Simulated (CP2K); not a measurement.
# CH3F (fluoromethane), step by step

Wanted: the energy (singlet CH3F, MP2/ccGRB-D), then the energy (doublet CH3F+, UMP2/ccGRB-D), then a single-point energy (singlet CH3F, MP2/ccGRB-D), then the energy (doublet CH3F+, UMP2/ccGRB-D), then the energy (singlet CH3F, MP2/ccGRB-D), then a single-point energy (doublet CH3F+, UMP2/ccGRB-D) of CH3F. The setting varied is the SCF convergence threshold. 

Program for the calculation: CP2K 2026.2.

6 further runs of the same task are left out: 6 set aside as unsound or not needed.

### 1 Starting point

The species is CH3F (5 atoms), meant as a singlet with charge 0. As SMILES, `CF`. The shape is that of a PBE0-D4/def2-TZVP optimisation.

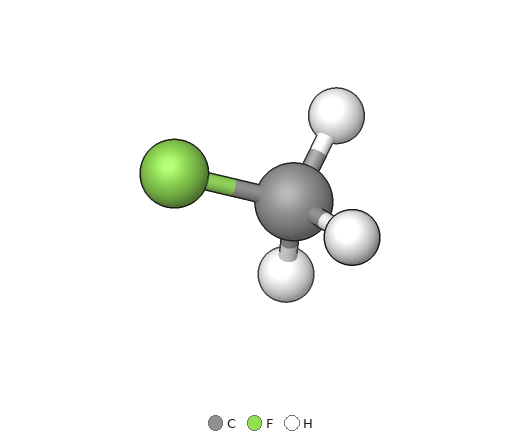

The structure, seen from a chosen angle (carbon grey, fluorine green, hydrogen white).

### 2 A single-point energy at MP2/ccGRB-D (core potential) (run 1)

The input, calc.inp:

```
&FORCE_EVAL
    METHOD QUICKSTEP
    &DFT
        BASIS_SET_FILE_NAME BASIS_ccGRB_UZH
        POTENTIAL_FILE_NAME POTENTIAL_UZH
        CHARGE 0
        MULTIPLICITY 1
        ! Quickstep
        &QS
            METHOD GPW
            EPS_DEFAULT 1.0E-10
        &END QS
        &MGRID
            CUTOFF 400
            REL_CUTOFF 50
            NGRIDS 4
        &END MGRID
        ! isolated system
        &POISSON
            PERIODIC NONE
            POISSON_SOLVER MULTIPOLE
        &END POISSON
        &SCF
            SCF_GUESS ATOMIC
            EPS_SCF 1.0E-05
            MAX_SCF 150
            ADDED_MOS 5
            &DIAGONALIZATION
                ALGORITHM STANDARD
            &END DIAGONALIZATION
            &MIXING
                METHOD DIRECT_P_MIXING
                ALPHA 0.4
            &END MIXING
        &END SCF
        ! functional
        &XC
            &XC_FUNCTIONAL NONE
            &END XC_FUNCTIONAL
            &HF
                FRACTION 1
                &SCREENING
                    EPS_SCHWARZ 1.0E-09
                    SCREEN_ON_INITIAL_P F
                &END SCREENING
                &INTERACTION_POTENTIAL
                    POTENTIAL_TYPE COULOMB
                &END INTERACTION_POTENTIAL
                &MEMORY
                    MAX_MEMORY 1750
                &END MEMORY
            &END HF
            &WF_CORRELATION
                &MP2
                    METHOD DIRECT_CANONICAL
                &END MP2
                MEMORY 1500
            &END WF_CORRELATION
        &END XC
        ! extra output
        &PRINT
            &MOMENTS
                PERIODIC F
                REFERENCE COM
                MAX_MOMENT 1
            &END MOMENTS
            &MO ON
                ENERGIES T
                OCCUPATION_NUMBERS T
                NDIGITS 6
                &EACH
                    QS_SCF 0
                &END EACH
                ADD_LAST NUMERIC
            &END MO
            &HIRSHFELD OFF
            &END HIRSHFELD
        &END PRINT
    &END DFT
    &SUBSYS
        ! box in angstrom
        &CELL
            ABC [angstrom] 9 8.5 8.8
            PERIODIC NONE
        &END CELL
        &COORD
            C     -0.050700     0.032900     0.007800
            F      1.094100    -0.710500    -0.168600
            H     -0.918700    -0.626900    -0.058000
            H     -0.104800     0.796000    -0.772000
            H     -0.019800     0.508500     0.990700
        &END COORD
        &TOPOLOGY
            &CENTER_COORDINATES
            &END CENTER_COORDINATES
        &END TOPOLOGY
        &KIND C
            BASIS_SET ccGRB-D-q4
            POTENTIAL GTH-PBE0-q4
        &END KIND
        &KIND F
            BASIS_SET ccGRB-D-q7
            POTENTIAL GTH-PBE0-q7
        &END KIND
        &KIND H
            BASIS_SET ccGRB-D-q1
            POTENTIAL GTH-PBE0-q1
        &END KIND
    &END SUBSYS
&END FORCE_EVAL

&GLOBAL
    PROJECT_NAME calc
    RUN_TYPE ENERGY
    PRINT_LEVEL MEDIUM
&END GLOBAL
```

Launch:

```bash
$ OMP_NUM_THREADS=2 cp2k.psmp calc.inp > calc.out
```

Output (excerpt; [...] marks lines left out):

```text
CP2K| version string:                                       CP2K version 2026.2
[...]
 GLOBAL| Method name                                                        CP2K
[...]
 GLOBAL| Run type                                                         ENERGY
[...]
 DFT| Spin restricted Kohn-Sham (RKS) calculation                            RKS
 DFT| Multiplicity                                                             1
[...]
 DFT| Charge                                                                   0
[...]
 QS| Method:                                                                 GPW
[...]
 QS| Density cutoff [a.u.]:                                                200.0
[...]
 QS| Relative density cutoff [a.u.]:                                        25.0
[...]
                             - Atoms:                                          5
[...]
                             - Spherical basis functions:                     41
[...]
 Number of electrons:                                                         14
[...]
     1 P_Mix/Diag. 0.40E+00    0.5     1.17077293       -31.0428569158 -3.10E+01
[...]
    14 DIIS/Diag.  0.52E-05    0.2     0.00000121       -31.1304465188 -1.59E-10
  *** SCF run converged in    14 steps ***
[...]
  Overlap energy of the core charge distribution:               0.00000099710575
  Self energy of the core charge distribution:                -83.08486773324466
  Core Hamiltonian energy:                                     23.85588514821526
  Hartree energy:                                              35.09550112389417
  Exchange-correlation energy:                                  0.00000000000000
  Hartree-Fock Exchange energy:                                -6.99696605474361
  Total energy:                                               -31.13044651877310
[...]
                     Mulliken Population Analysis
 #  Atom  Element  Kind  Atomic population                           Net charge
       1     C        1          3.870917                              0.129083
       2     F        2          7.280245                             -0.280245
       3     H        3          0.949379                              0.050621
       4     H        3          0.949728                              0.050272
       5     H        3          0.949731                              0.050269
 # Total charge                             14.000000                  0.000000
[...]
  Dipole moment [Debye]
    X= -0.1726567E+01 Y=  0.1121615E+01 Z=  0.2665211E+00  Total=      2.0760747
[...]
 ENERGY| Total FORCE_EVAL ( QS ) energy [hartree]            -31.443933254994523
[...]
```

It took 4.2 s on 2 threads of Arm Neoverse V1, shared host; peak memory 0.72 GiB.

### 3 The doublet cation: the energy at UMP2/ccGRB-D (core potential) (run 2)

The input, run.inp:

```
&GLOBAL
 PROJECT_NAME run
 RUN_TYPE ENERGY
 PRINT_LEVEL MEDIUM
&END GLOBAL
&FORCE_EVAL
 METHOD QUICKSTEP
 &DFT
  BASIS_SET_FILE_NAME BASIS_ccGRB_UZH
  POTENTIAL_FILE_NAME POTENTIAL_UZH
  CHARGE 1
  MULTIPLICITY 2
  SPIN_POLARIZED T
  ! Quickstep
  &QS
   METHOD GPW
   EPS_DEFAULT 1.0E-10
  &END QS
  &MGRID
   CUTOFF 400
   REL_CUTOFF 50
   NGRIDS 4
  &END MGRID
  ! no periodic images
  &POISSON
   PERIODIC NONE
   POISSON_SOLVER MULTIPOLE
  &END POISSON
  &SCF
   SCF_GUESS ATOMIC
   EPS_SCF 1.0E-05
   MAX_SCF 40
   &OT
    MINIMIZER DIIS
    PRECONDITIONER FULL_SINGLE_INVERSE
   &END OT
   &OUTER_SCF
    EPS_SCF 1.0E-05
    MAX_SCF 5
   &END OUTER_SCF
  &END SCF
  &XC
   &XC_FUNCTIONAL NONE
   &END XC_FUNCTIONAL
   ! exact exchange
   &HF
    FRACTION 1
    &SCREENING
     EPS_SCHWARZ 1.0E-09
    &END SCREENING
    &MEMORY
     MAX_MEMORY 1750
    &END MEMORY
   &END HF
   ! correlation from orbitals
   &WF_CORRELATION
    &MP2
     METHOD DIRECT_CANONICAL
    &END MP2
    MEMORY 1500
   &END WF_CORRELATION
  &END XC
  ! extra output
  &PRINT
   &MOMENTS
    PERIODIC F
    REFERENCE COM
    MAX_MOMENT 1
   &END MOMENTS
   &MO_CUBES
    NLUMO 3
    NHOMO -1
    WRITE_CUBE F
   &END MO_CUBES
   &HIRSHFELD OFF
   &END HIRSHFELD
  &END PRINT
 &END DFT
 &SUBSYS
  &CELL
   ABC 9 8.5 8.8
   PERIODIC NONE
  &END CELL
  &COORD
   C     -0.050700     0.032900     0.007800
   F      1.094100    -0.710500    -0.168600
   H     -0.918700    -0.626900    -0.058000
   H     -0.104800     0.796000    -0.772000
   H     -0.019800     0.508500     0.990700
  &END COORD
  &TOPOLOGY
   &CENTER_COORDINATES
   &END CENTER_COORDINATES
  &END TOPOLOGY
  &KIND C
   BASIS_SET ccGRB-D-q4
   POTENTIAL GTH-PBE0-q4
  &END KIND
  &KIND F
   BASIS_SET ccGRB-D-q7
   POTENTIAL GTH-PBE0-q7
  &END KIND
  &KIND H
   BASIS_SET ccGRB-D-q1
   POTENTIAL GTH-PBE0-q1
  &END KIND
 &END SUBSYS
&END FORCE_EVAL
```

Launch:

```bash
$ OMP_NUM_THREADS=2 cp2k.psmp run.inp > run.out
```

Output (excerpt; [...] marks lines left out):

```text
CP2K| version string:                                       CP2K version 2026.2
[...]
 GLOBAL| Method name                                                        CP2K
[...]
 GLOBAL| Run type                                                         ENERGY
[...]
 DFT| Spin unrestricted (spin-polarized) Kohn-Sham calculation               UKS
 DFT| Multiplicity                                                             2
[...]
 DFT| Charge                                                                   1
[...]
 QS| Method:                                                                 GPW
[...]
 QS| Density cutoff [a.u.]:                                                200.0
[...]
 QS| Relative density cutoff [a.u.]:                                        25.0
[...]
                             - Atoms:                                          5
[...]
                             - Spherical basis functions:                     41
[...]
 Number of electrons:                                                          7
[...]
     1 OT DIIS     0.80E-01    0.6     0.17085451       -28.8334848297 -2.88E+01
[...]
    28 OT DIIS     0.80E-01    0.3     0.00000813       -30.6790405475 -3.08E-08
  *** SCF run converged in    28 steps ***
[...]
  Overlap energy of the core charge distribution:               0.00000099710575
  Self energy of the core charge distribution:                -83.08486773324466
  Core Hamiltonian energy:                                     23.27301173098055
  Hartree energy:                                              35.76529580551283
  Exchange-correlation energy:                                  0.00000000000000
  Hartree-Fock Exchange energy:                                -6.63248134787391
  Total energy:                                               -30.67904054751945
[...]
  Dipole moment [Debye]
    X= -0.1786431E+01 Y=  0.9525361E+00 Z=  0.2457959E+00  Total=      2.0393811
[...]
 HOMO - LUMO gap [eV] :   13.779348
[...]
 ENERGY| Total FORCE_EVAL ( QS ) energy [hartree]            -30.946480539055933
[...]
```

It took 13 s on 2 threads of Arm Neoverse V1, shared host; peak memory 0.74 GiB.

Runs 3 to 5 aren't shown in full; the table further down has their settings and results.

(Continued in part 2 of 2.)
